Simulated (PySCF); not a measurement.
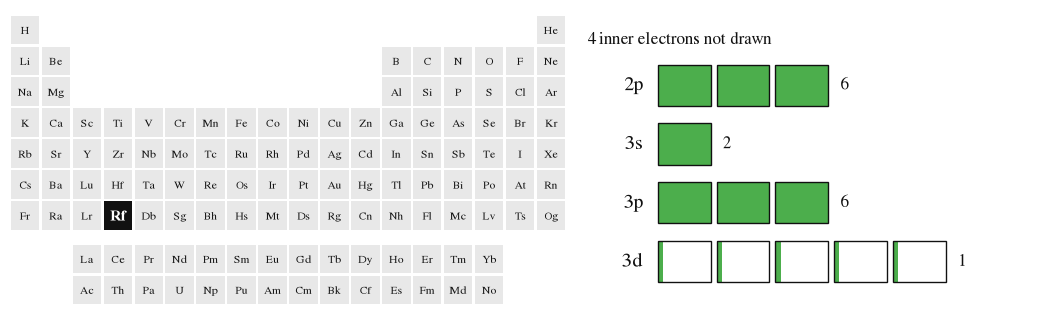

Left, the place of rutherfordium in the periodic table; right, the outer shells of the nominal configuration: a box for each of the 2l + 1 orbitals, shaded by the share of the shell that is filled, with the electron count at the right.

## Atomic calculation, with input and output: Rf⁸⁵⁺

Rf⁸⁵⁺, configuration 1s2 2s2 2p6 3s2 3p6 3d1, multiplicity 2. Computed at this level: unrestricted r2SCAN0, even-tempered 16s13p7d4f3g, spin-free X2C-1e, Gaussian nucleus (PySCF).

### Input
```python
from pyscf import gto, scf, dft, mp, cc
mol = gto.M(atom="Rf 0 0 0", charge=85, spin=1, symmetry="D2h",
            basis=gto.etbs([(0, 16, 32, 2.5), (1, 13, 42, 2.5), (2, 7, 42, 2.5), (3, 4, 150, 2.7), (4, 3, 220, 2.7)]),
            nucmod="G")
mf = dft.UKS(mol, xc="HYB_MGGA_XC_R2SCAN0").sfx2c1e()
mf.irrep_nelec = {'Ag': (3, 3), 'B1g': (1, 0), 'B1u': (2, 2), 'B2u': (2, 2), 'B3u': (2, 2)}
mf.kernel()
```

The script is an equivalent of what the driver set up; the driver started from orbitals of its own, so the log can be shorter than this script's would be, and it computed the properties (radii, ⟨L²⟩, response) afterwards. It held the occupations shell by shell, which the script's counts by irreducible representation don't always enforce.

Hardware: 1 CPU thread, shared host.

### Output (extracts)
```
damping factor = 0
level_shift factor = 0
DIIS = <class 'pyscf.scf.diis.CDIIS'>
diis_start_cycle = 1
diis_space = 10
diis_damp = 0
SCF conv_tol = 1e-09
SCF conv_tol_grad = None
number electrons alpha = 10  beta = 9
XC functionals = HYB_MGGA_XC_R2SCAN0
    M. Bursch, H. Neugebauer, S. Ehlert, and S. Grimme.,  J. Chem. Phys. 156, 134105 (2022)
cycle= 1 E= -29039.550555748  delta_E= -0.017  |g|= 0.0512  |ddm|= 0.0102
cycle= 2 E= -29039.5505581531  delta_E= -2.41e-06  |g|= 0.00115  |ddm|= 0.00018
cycle= 3 E= -29039.5505581554  delta_E= -2.32e-09  |g|= 4.57e-05  |ddm|= 6.04e-06
cycle= 4 E= -29039.5505581554  delta_E= -2.55e-11  |g|= 1.4e-06  |ddm|= 2.83e-07
converged SCF energy = -29039.5505581554  <S^2> = 0.75002375  2S+1 = 2.0000237
```

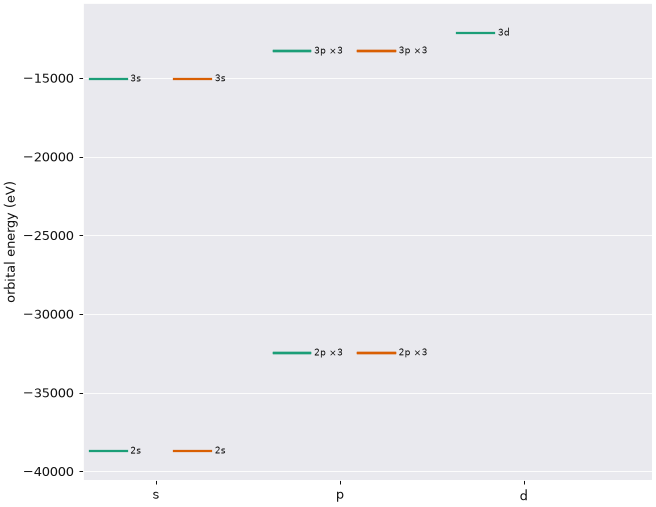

Orbital energies of the mean field, from the top down to −38.72 keV, by angular momentum, α spin at the left of each column and β at the right; ×n counts the orbitals under one label. The highest filled orbital is 3d α at −12.12 keV, the lowest empty one d α at −12.06 keV.

### Results in brief

- outcome: converged
- total energy: −29039.5506 hartree
- ⟨S²⟩: 0.750
- ⟨L²⟩: 6.00
- SCF iterations: 4
- CPU time: 5.2 s (integrals apart)
